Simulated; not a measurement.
**LiAlF4 (built on the sites of a database entry of RbAlF4): following an unstable mode**

Aim: this structure of LiAlF4 (built on the sites of a database entry of RbAlF4) is to be tested for unstable modes, and one is followed downhill.

Program: an electronic-structure code. Level of theory: DFT PBEsol, scalar-relativistic, plane waves, PAW. Results are calculated unless marked as measured.

The structure was built from a prototype and need not be the compound's stable phase.

## Step 1: Set-up

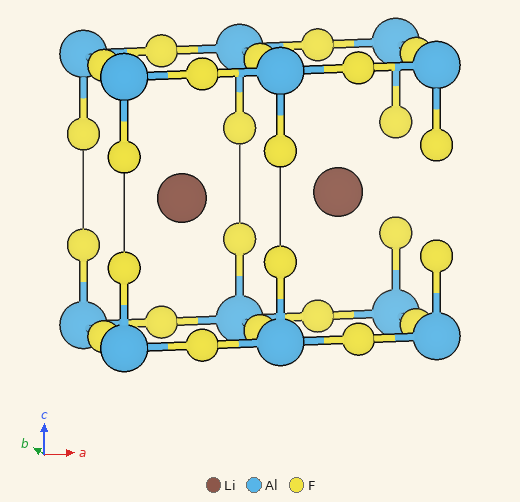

Start, viewed slightly off an axis; lithium brown, aluminium blue, fluorine yellow. 2×1×1 cells are drawn. Some periodic images of atoms are drawn too.

## Step 2: Phonons on a q mesh

The cell comes from relaxations at this level that are not shown. The mesh has a single point along some directions, so zone-edge points there are not solved. Linear response on a 2×2×1 q mesh gives force constants as far as a supercell of that size would, and the tensors from the zone-centre run are typed in so that the long-range dipole term is interpolated apart.

The input, input.yaml:

```yaml
crystal:
  lattice:
    - [3.5663032145, 0.0, 0.0]
    - [0.0, 3.5663032145, 0.0]
    - [0.0, 0.0, 6.060049296]
  atoms:
    - { symbol: Li, position: [0.5, 0.5, 0.5] }
    - { symbol: Al, position: [0.0, 0.0, 0.0] }
    - { symbol: F, position: [0.5, 0.0, 0.0] }
    - { symbol: F, position: [0.0, 0.5, 0.0] }
    - { symbol: F, position: [0.0, 0.0, 0.2953455764] }
    - { symbol: F, position: [0.0, 0.0, 0.7046544236] }
kpoints:
  mp_grid: { grid: [6, 6, 4] }
hamiltonian:
  xc: pbesol
scf:
  occupations: { method: fixed }
output:
  eigenvalues: true
phonons:
  method: dfpt
  qmesh: [2, 2, 1]
  temperatures: { t_max: 1000, t_step: 50 }
  qpath:
    path:
      - [[0.0, 0.0, 0.0], [0.0, 0.5, 0.0], [0.5, 0.5, 0.0], [0.0, 0.0, 0.0], [0.0, 0.0, 0.5], [0.0, 0.5, 0.5], [0.5, 0.5, 0.5], [0.0, 0.0, 0.5]]
      - [[0.0, 0.5, 0.0], [0.0, 0.5, 0.5]]
      - [[0.5, 0.5, 0.0], [0.5, 0.5, 0.5]]
    npoints: 10
  non_analytic_term:
    high_frequency_dielectric_tensor: [[1.9023, 0.0, 0.0], [0.0, 1.9023, 0.0], [0.0, 0.0, 1.8479]]
    born_effective_charges:
      - { species: Li, tensor: [[1.1816, 0.0, 0.0], [0.0, 1.1816, 0.0], [0.0, 0.0, 1.2351]] }
      - { species: Al, tensor: [[2.9142, 0.0, 0.0], [0.0, 2.9142, 0.0], [0.0, 0.0, 2.5798]] }
      - { species: F, tensor: [[-1.6471, 0.0, 0.0], [0.0, -0.6832, 0.0], [0.0, 0.0, -0.683]] }
      - { species: F, tensor: [[-0.6832, 0.0, 0.0], [0.0, -1.6471, 0.0], [0.0, 0.0, -0.683]] }
      - { species: F, tensor: [[-0.8827, 0.0, 0.0], [0.0, -0.8827, 0.0], [0.0, 0.0, -1.2244]] }
      - { species: F, tensor: [[-0.8827, 0.0, 0.0], [0.0, -0.8827, 0.0], [0.0, 0.0, -1.2244]] }
    source: "zone-centre run at this cell"
```

Started as:

```console
$ dft run input.yaml --threads 8 --pin off --max-ram 14336MiB --backend cpu --events-out ev --progress --plain --runs-dir out
```

Numbers of over 12 decimals in the logs are rounded to 6 here.

What it wrote:

```text
Warning: phonons: the dynamical matrix that this run interpolates holds no multipole term above the dipole-dipole one, and a site of this crystal is no centre of inversion, so its interpolated transverse optical and acoustic branches and sound speeds can stay off near Gamma, and the density of states and the thermodynamics with them. What a run solves at a wave vector of phonons.qpoints, Gamma apart, where the deck admits one, is free of this, and under fd what a larger phonons.supercell samples
Engine: dft, aarch64-unknown-linux-gnu
Pseudopotentials: kind: paw
Pseudopotential: Li, paw, valence charge 3, recommended cutoff 420 eV (normal), Li.paw
Pseudopotential: Al, paw, valence charge 3, recommended cutoff 420 eV (normal), Al.paw
Pseudopotential: F, paw, valence charge 7, recommended cutoff 420 eV (normal), F.paw
Functional definition: PBEsol
  exchange = pbesol_x
  correlation = pbesol_c
Crystal: 6 atoms, lattice volume = 77.075 Å³
Basis set: ecut = 420 eV, 1513 PW (Γ), exchange–correlation on 48×48×90 points (8 copies of the dense FFT grid, shifted against one another)
Bands: 23, of which v1, the nominal top of the filled ones, is band 17 counted from 1 (16 counted from 0)
Symmetry: 16 space group operations
k-points: 30 of 144
Non-local potential: Li, projectors of the file, l = 0: 3, l = 1: 2, l = 2: 1
Non-local potential: Al, projectors of the file, l = 0: 2, l = 1: 2, l = 2: 1
Non-local potential: F, projectors of the file, l = 0: 2, l = 1: 2, l = 2: 1
PAW form: soft (Blöchl's): semilocal exchange-correlation on the pseudo side does not see the compensation charge
PAW frozen core: Al, regenerated for the run's functional, and the local potential with it (the file was generated under x = pbe(κ = 0.804, μ = 0.219515), c = pbe(β = 0.066725))
PAW frozen core: F, regenerated for the run's functional, and the local potential with it (the file was generated under x = pbe(κ = 0.804, μ = 0.219515), c = pbe(β = 0.066725))
PAW one-centre angular grid: Li, 110 points (default); XC on 64 Gauss nodes
PAW one-centre angular grid: Al, 110 points (default); XC on 64 Gauss nodes
PAW one-centre angular grid: F, 110 points (default); XC on 64 Gauss nodes
Initial density: superposition of atomic densities (neutral atoms: chi_scale 0, normalization atom), corrected by the library's trained network
Initial wavefunctions: pseudopotential atomic-orbital guess
Functional: x = pbesol(κ = 0.804, μ = 0.123457), c = pbesol(β = 0.046)
SCF iter   1: F=—  HF=-3936.865293 eV  |F-HF|=—  |Δ(HF+E_count)|=         —  Δρ=1.16e-2  dr2=6.15e-2  ethr=1.77e-3  ⟨swp⟩=4.6  Hψ=2946  notcnv=0  defer=103
preconditioner: auto → none  [insulator: Δε(μ)=5.661 eV  Ē_g=17.695 eV  n_scr=16 (ndim 8)  ℏωp=23.9 eV  f_vac=0.238  ε∞_Penn≈2.8]
SCF iter   2: F=—  HF=-3936.848152 eV  |F-HF|=—  |Δ(HF+E_count)|=   1.71e-2  Δρ=4.19e-3  dr2=7.32e-3  ethr=1.81e-4  ⟨swp⟩=2.0  Hψ=1430  notcnv=0  defer=113
SCF iter   3: F=—  HF=-3936.845754 eV  |F-HF|=—  |Δ(HF+E_count)|=   2.40e-3  Δρ=5.25e-4  dr2=1.12e-4  ethr=2.15e-5  ⟨swp⟩=2.0  Hψ=1125  notcnv=0  defer=117
SCF iter   4: F=—  HF=-3936.845759 eV  |F-HF|=—  |Δ(HF+E_count)|=   4.94e-6  Δρ=2.75e-4  dr2=3.62e-5  ethr=3.29e-7  ⟨swp⟩=2.0  Hψ=1215  notcnv=0  defer=118
SCF iter   5: F=—  HF=-3936.845758 eV  |F-HF|=—  |Δ(HF+E_count)|=   6.84e-7  Δρ=5.84e-5  dr2=8.04e-7  ethr=1.06e-7  ⟨swp⟩=2.0  Hψ=1192  notcnv=0  defer=64
SCF iter   6: F=—  HF=-3936.845759 eV  |F-HF|=—  |Δ(HF+E_count)|=   8.56e-7  Δρ=1.04e-5  dr2=3.18e-8  ethr=2.36e-9  ⟨swp⟩=2.0  Hψ=996  notcnv=0  defer=48
SCF iter   7: F=—  HF=-3936.845759 eV  |F-HF|=—  |Δ(HF+E_count)|=   7.47e-8  Δρ=9.46e-7  dr2=3.50e-10  ethr=9.36e-11  ⟨swp⟩=2.0  Hψ=1150  notcnv=0  defer=48
SCF iter   8: F=-3936.845759 eV  HF=-3936.845759 eV  |F-HF|=2.82e-11  |Δ(HF+E_count)|=   1.60e-9  Δρ=1.25e-7  dr2=7.71e-12  ethr=1.00e-12  ⟨swp⟩=10.5  Hψ=4382  notcnv=0
SCF 1 converged in 8 iterations: F = -3936.845759 eV  dr2 = 7.71e-12
  greatest PAW one-centre occupation: 0.999 electrons in one spin orbital (limit 2), on the Li atom at site 0 (counted from 0), in its partial waves of l = 0
NSCF: frozen V_eff on 30 k-points
NSCF: frozen V_eff on 48 k-points
DFPT response loops at q = (0, 0, 0) (fractional): preconditioner auto → none (the input reference at scf.mixing.eps_inf says where Resta's filter doesn't serve); β = 0.50; Broyden in place of MSR1
NSCF: frozen V_eff on 96 k-points
DFPT response loops at q = (0, -0.5, 0) (fractional): mixed as the last ones told, above
NSCF: frozen V_eff on 96 k-points
DFPT response loops at q = (-0.5, -0.5, 0) (fractional): mixed as the last ones told, above
SCF converged after 8 iterations
Free energy (F): -3936.845759 eV
Harris-Foulkes:  -3936.845759 eV  (|F-HF|=2.82e-11)
Internal energy: -3936.845759 eV  (E = F + TS)
E sigma→0 (E₀):  -3936.845759 eV
Fermi energy:    -0.173979 eV
--- Per-component energies (eV) ---
  E_band       = -305.069385
  E_kinetic    = 876.743547
  E_local      = -3083.053845  (includes V_loc(G=0)·N_el)
  E_nonlocal   = 271.418533
  E_hartree    = 1180.201087
  E_xc         = -365.740176
  E_vxc        = -450.119174  (∫ρ·V_xc dr)
  E_paw        = -1250.481868  (= ΣΔE_a)
  E_vpaw       = -280.468931  (= ΣTr[D̂ρ^β])
  E_aug_tail   = 0.008308  (compensation charges beyond the density's cutoff)
  E_ewald      = -1566.130254
  E_core_change = 0.188910  (= ΣΔE_core)
  E_smearing   = -0.000000  (= −TS)
  E_closure    = -0.000000  (closes the sum)
  Σ components = -3936.845759   (vs F -3936.845759, Δ=0.00e0)
--- Band table (eV; the first three rows and the last of 30) ---
  k-point 0: bands = [... 13 lower, -0.7716, -0.7288, -0.7288, -0.5571, 5.6073, 8.8973, 10.6247, 13.3265, ... 2 higher]
  k-point 1: bands = [... 13 lower, -0.9628, -0.8806, -0.5351, -0.5351, 5.9392, 8.1440, 11.1628, 13.4689, ... 2 higher]
  k-point 2: bands = [... 13 lower, -1.0498, -1.0498, -0.4465, -0.4465, 6.5164, 7.3128, 11.5124, 13.4554, ... 2 higher]
  k-point 29: bands = [... 13 lower, -0.8823, -0.6321, -0.5027, -0.5027, 9.5210, 9.6805, 9.6805, 10.4026, ... 2 higher]
--- Phonons (Γ-DFPT): 9 representative perturbations + reference (Σ response iterations 32) ---
  ASR residual: 1.194e-2 → 0.000e0 eV/Å²; symmetrization residual: 2.149e-6 eV/Å²
  ASR residual per site (eV/Å²): 4.45e-5 1.19e-2 6.26e-3 6.26e-3 8.04e-4 8.04e-4
  Γ frequencies (cm⁻¹): -246.99 -246.99 -51.83 0.00 0.00 0.00 162.44 162.44 184.40 184.40 213.16 325.81 325.81 392.81 531.46 614.23 706.41 706.41
--- Phonons (arbitrary-q DFPT): 3 irreducible q on the 2×2×1 mesh ---
  q = [0.0000, 0.0000, 0.0000] (star 1, of the zone-centre solve; hermiticity 1.67e-7, symmetrization 7.42e-14): -246.99 -246.99 -51.83 -0.00 0.00 0.00 162.44 162.44 184.40 184.40 213.16 325.81 325.81 392.81 531.46 614.23 706.41 706.41
  q = [0.0000, -0.5000, 0.0000] (star 2, 15 solved perturbations on 48 of 144 k-point pairs; hermiticity 1.28e-7, symmetrization 2.92e-8): -237.55 -198.06 44.42 60.04 117.11 158.43 183.18 198.95 230.11 254.24 299.63 331.36 333.74 505.43 594.53 612.87 668.93 702.47
  q = [-0.5000, -0.5000, 0.0000] (star 1, 9 solved perturbations in 378 linear systems a pass and spin channel, the states on 48 of 144 k-point pairs; hermiticity 1.01e-7, symmetrization 5.03e-8): -198.34 -198.34 -134.94 -127.56 -127.56 -126.98 255.43 258.49 258.49 320.11 320.11 347.45 475.72 536.62 584.97 584.97 587.62 713.87
  sum rule: each row above includes the acoustic sum rule's correction from the zone centre's row sums; it moved no ω² by more than (10.97 cm⁻¹)²
  mesh force constants: q→R imaginary residual 3.58e-18; ASR residual 1.194e-2 → 0.000e0 eV/Å²; symmetrization residual 2.132e-14 eV/Å²
  interpolated dispersion: 94 rows × 18 modes
  density of states and harmonic sums: on the 18×18×10 q-mesh, interpolated from the force constants of a 2×2×1 supercell (with the dipole–dipole term of supplied tensors)
  largest difference from the sums on the solved wave vectors: F 8.98e-2 eV, S 1.22e-4 and C_V 3.07e-5 eV/K
  zero-point energy: 0.318216 eV/cell   skipped modes (ω ≤ 0): 1216, of them read as no rigid motion or as one in doubt: 1213 (3.637e0 modes/cell left out, lowest -246.99 cm⁻¹)   left out of the sums: 2.02e-1 of the cell's modes: C_V's classical limit lies that fraction below 3 k_B per atom; for a crystal, a wire or a layer, F and S can be off by more, and a phonons.interpolated_qmesh denser along its periods is the remedy for the sampling
```

Wall time 36 s (8 threads of Arm Neoverse V1, shared host); peak memory 0.61 GiB; 4.4 min of CPU time.

The column dr2 measures how far the density is from self-consistency, as an energy; F and HF (Harris–Foulkes) agree once it is small.

A gap read on the k-mesh alone can miss the band edges.

Numbers from this step:

* gap on the k-mesh: 5.781 eV
* volume per atom: 12.85 Å³
* sum-rule residual before enforcement: 0.01194 eV/Å²
* point group: 4/mmm
* highest optical mode at the zone centre (no LO-TO term): 706.4 cm⁻¹
* lowest optical zone-centre mode: -247.0 cm⁻¹
* lowest mode on the q mesh (acoustic modes at Γ apart): -247.0 cm⁻¹
* highest frequency at a solved wavevector (no LO-TO term at Γ): 713.9 cm⁻¹

Frequencies (cm⁻¹) solved at each irreducible wavevector; negative means imaginary. Frequencies by wavevector, by row:

| q in reciprocal lattice units | star | mode 1 | mode 2 | mode 3 | mode 4 | mode 16 | mode 17 | mode 18 |
| --- | --- | --- | --- | --- | --- | --- | --- | --- |
| 0 0 0 | 1 | -247 | -247 | -51.8 | 0 | 614.2 | 706.4 | 706.4 |
| 0 -0.5 0 | 2 | -237.6 | -198.1 | 44.4 | 60 | 612.9 | 668.9 | 702.5 |
| -0.5 -0.5 0 | 1 | -198.3 | -198.3 | -134.9 | -127.6 | 585 | 587.6 | 713.9 |

Symmetry leaves 3 wavevectors to solve. The lowest mode among them, the acoustic zeros apart, lies at Γ and is imaginary, 247.0i cm⁻¹, so the energy falls along it.

## Step 3: The mode frozen in, largest atomic shift 0 Å

The mode followed lies at q = (0, -0.5, 0) with frequency 237.5i cm⁻¹, one of the unstable modes though not the softest. At small amplitude the distorted cell has space group no. 51 by a symmetry search on the positions. The undistorted cell that holds it gives the zero of energy on the same k mesh.

System of this step: LiAlF4 (built on the sites of a database entry of RbAlF4). The structure is tetragonal, space group P4/mmm (No. 123). The conventional cell has a = 3.566 Å, b = 3.566 Å, c = 6.060 Å, α = 90.00°, β = 90.00°, γ = 90.00°. Nearest to Li lie 8 F at 2.81 Å. Nearest to Al lie 6 F at 1.78 to 1.79 Å. Nearest to F lie 2 Al at 1.78 Å. F has 1 Al at 1.79 Å nearest. Farther neighbours and most contacts between anions are not listed.

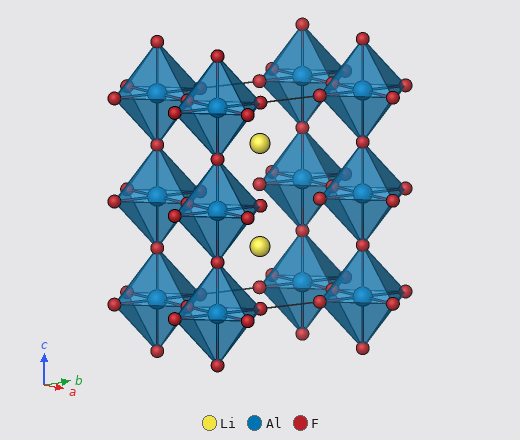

The cell of this step (lithium yellow, aluminium blue, fluorine red). Some periodic images of atoms are drawn too.

The input, input.yaml:

```yaml
crystal:
  lattice:
    - [-3.5663032145, 0.0, 0.0]
    - [0.0, 0.0, -6.060049296]
    - [0.0, -7.132606429, 0.0]
  atoms:
    - { symbol: Li, position: [0.5, 0.5, 0.25] }
    - { symbol: Li, position: [0.5, 0.5, 0.75] }
    - { symbol: Al, position: [0.0, 0.0, 0.5] }
    - { symbol: Al, position: [0.0, 0.0, 1.0] }
    - { symbol: F, position: [0.5, 1.0, 0.5] }
    - { symbol: F, position: [0.5, 1.0, 1.0] }
    - { symbol: F, position: [0.0, 1.0, 0.25] }
    - { symbol: F, position: [0.0, 1.0, 0.75] }
    - { symbol: F, position: [0.0, 0.7046544236, 0.0] }
    - { symbol: F, position: [0.0, 0.7046544236, 0.5] }
    - { symbol: F, position: [1.0, 0.2953455764, 0.0] }
    - { symbol: F, position: [1.0, 0.2953455764, 0.5] }
kpoints:
  mp_grid: { grid: [6, 4, 4] }
hamiltonian:
  xc: pbesol
scf:
  occupations: { method: gaussian, width: 0.02 }
output:
  forces: true
  stress: true
  eigenvalues: true
```

What it wrote:

```text
[...]
Crystal: 12 atoms, lattice volume = 154.150 Å³
Basis set: ecut = 420 eV, 3017 PW (Γ), exchange–correlation on 48×90×96 points (8 copies of the dense FFT grid, shifted against one another)
Bands: 46, of which v1, the nominal top of the filled ones, is band 34 counted from 1 (33 counted from 0)
Symmetry: 16 space group operations
[...]
k-points: 36 of 96
[...]
k-point 0: bands = [... 30 lower, -0.7206, -0.6650, -0.5571, -0.2207, 5.6072, 8.0975, 8.6933, 8.8974, ... 5 higher]
  k-point 1: bands = [... 30 lower, -0.7195, -0.6743, -0.4243, -0.2257, 5.8622, 7.3684, 9.0587, 9.5228, ... 5 higher]
  k-point 2: bands = [... 30 lower, -0.6972, -0.6972, -0.2796, -0.2796, 6.5150, 6.5150, 9.4998, 9.4998, ... 5 higher]
  k-point 35: bands = [... 30 lower, -0.5780, -0.5780, -0.5205, -0.5205, 8.9451, 8.9451, 8.9576, 8.9576, ... 5 higher]
[key lines of the parts left out:]
SCF converged after 7 iterations
Free energy (F): -7873.691776 eV
Fermi energy:    2.716634 eV
P = ⅓ Tr σ = 0.0061 GPa (0.061 kbar)
```

The job ended after 2 s (8 threads; peak memory 0.7 GiB; 15 s of CPU time).

Numbers from this step:

| Item | Value |
| --- | --- |
| pressure | 0.006149 GPa |
| energy from the undistorted cell | 0 meV/atom |

At this level the gap is 5.78 eV on the k-mesh of the self-consistent run, which can miss the band edges.

## Step 4: The mode frozen in, largest atomic shift 0.6 Å

The atoms are moved along the unstable eigenvector, the largest shift by 0.6 Å, with the cell fixed.

Edit input.yaml of step 3 so:

```diff
@@ -6,4 +6,4 @@
   atoms:
-    - { symbol: Li, position: [0.5, 0.5, 0.25] }
-    - { symbol: Li, position: [0.5, 0.5, 0.75] }
+    - { symbol: Li, position: [0.6682414433, 0.5, 0.25] }
+    - { symbol: Li, position: [0.3317585567, 0.5, 0.75] }
     - { symbol: Al, position: [0.0, 0.0, 0.5] }
@@ -12,4 +12,4 @@
     - { symbol: F, position: [0.5, 1.0, 1.0] }
-    - { symbol: F, position: [0.0, 1.0, 0.25] }
-    - { symbol: F, position: [0.0, 1.0, 0.75] }
+    - { symbol: F, position: [-0.0021559958, 1.0, 0.25] }
+    - { symbol: F, position: [0.0021559958, 1.0, 0.75] }
     - { symbol: F, position: [0.0, 0.7046544236, 0.0] }
```

What it wrote:

```text
[...]
Crystal: 12 atoms, lattice volume = 154.150 Å³
Basis set: ecut = 420 eV, 3017 PW (Γ), exchange–correlation on 48×90×96 points (8 copies of the dense FFT grid, shifted against one another)
Bands: 46, of which v1, the nominal top of the filled ones, is band 34 counted from 1 (33 counted from 0)
Symmetry: 8 space group operations
[...]
k-points: 36 of 96
[...]
k-point 0: bands = [... 30 lower, -0.7727, -0.7069, -0.6779, -0.3620, 5.7026, 8.5289, 8.7197, 9.0976, ... 4 higher]
  k-point 1: bands = [... 30 lower, -0.7837, -0.7325, -0.5523, -0.3647, 5.9585, 7.5484, 9.2678, 9.8085, ... 4 higher]
  k-point 2: bands = [... 30 lower, -0.7642, -0.7642, -0.4141, -0.4141, 6.6290, 6.6290, 9.7327, 9.7327, ... 4 higher]
  k-point 35: bands = [... 30 lower, -0.7592, -0.7592, -0.5456, -0.5456, 8.2453, 8.2453, 10.2415, 10.2415, ... 4 higher]
[key lines of the parts left out:]
SCF converged after 7 iterations
Free energy (F): -7874.149244 eV
Fermi energy:    2.734616 eV
P = ⅓ Tr σ = 0.1398 GPa (1.398 kbar)
```

Elapsed: 2 s, on 8 threads; peak memory 0.7 GiB; 15 s of CPU time.

This step gave:

- pressure: 0.1398 GPa
- gap on the k-mesh: 5.936 eV
- energy from the undistorted cell: -38.12 meV/atom

The energy, extrapolated to zero smearing, is -38.12 meV/atom against the undistorted cell.

The run ends at a pressure of 0.14 GPa, with forces up to 0.67 eV/Å.

## Step 5: Energy along the mode, all amplitudes (two of the runs are shown above)

An imaginary frequency means negative curvature, so the energy should fall and then rise again as anharmonic terms take over.

This step gave:

```
depth at the lowest point sampled  : 38.12 meV/atom
largest atomic shift at that point : 0.6 Å
```

Energy from the parent against largest atomic shift:

| largest atomic shift (Å) | energy from the parent (meV/atom) |
| --- | --- |
| 0.000 | 0 |
| 0.040 | -0.192 |
| 0.080 | -0.767 |
| 0.140 | -2.34 |
| 0.220 | -5.71 |
| 0.320 | -11.9 |
| 0.450 | -22.7 |
| 0.600 | -38.1 |

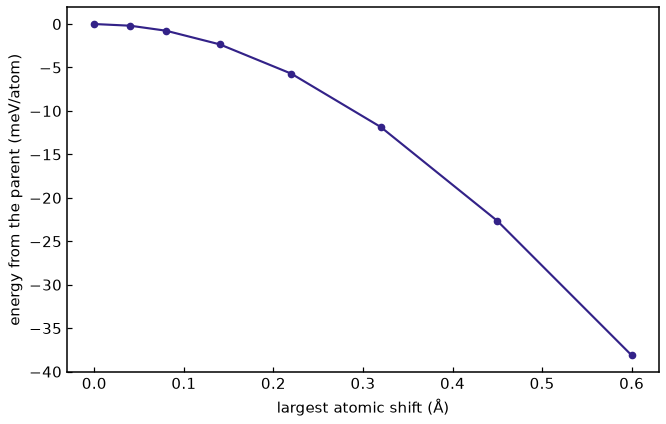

Energy from the parent against largest atomic shift.

Displacement at unit largest shift by atom:

| atom | x (Å) | y (Å) | z (Å) | size |
| --- | --- | --- | --- | --- |
| Li1 | -1.00 | 0.00 | 0.00 | 1.00 |
| Li2 | 1.00 | 0.00 | 0.00 | 1.00 |
| Al3 | 0.00 | 0.00 | 0.00 | 0.00 |
| Al4 | 0.00 | 0.00 | 0.00 | 0.00 |
| F5 | 0.00 | 0.00 | 0.00 | 0.00 |
| F6 | 0.00 | 0.00 | 0.00 | 0.00 |
| F7 | 0.01 | 0.00 | 0.00 | 0.01 |
| F8 | -0.01 | 0.00 | 0.00 | 0.01 |
| F9 | 0.00 | 0.00 | 0.00 | 0.00 |
| F10 | 0.00 | 0.00 | 0.00 | 0.00 |
| F11 | 0.00 | 0.00 | 0.00 | 0.00 |
| F12 | 0.00 | 0.00 | 0.00 | 0.00 |

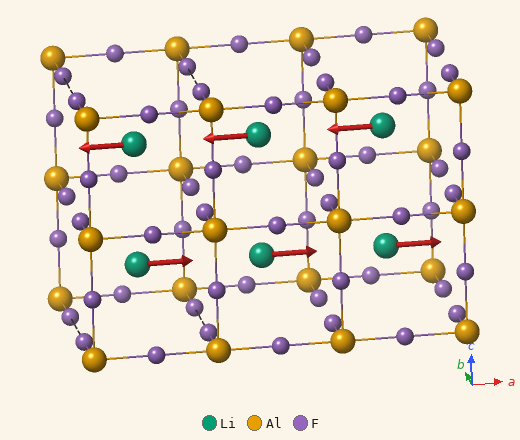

Displacement at unit largest shift as arrows, the longest 1 Å. 3×1×1 cells are drawn. Some periodic images of atoms are drawn too.

The lowest of the steps tried is the last one, at 0.6 Å, 38.1 meV/atom below the parent; the bottom of the well need not coincide with a step.

(Part 1 of 3 ends here.)

[Logs are printed without paths, hosts, clocks, repeated set-up lines and the standing remarks that a program may print on its own settings, such as how far it seeks lower states.]

[Hosts, paths, dates, database ids (printed as entryN), source tags and the programs' standing remarks are cut or masked in the printed files.]
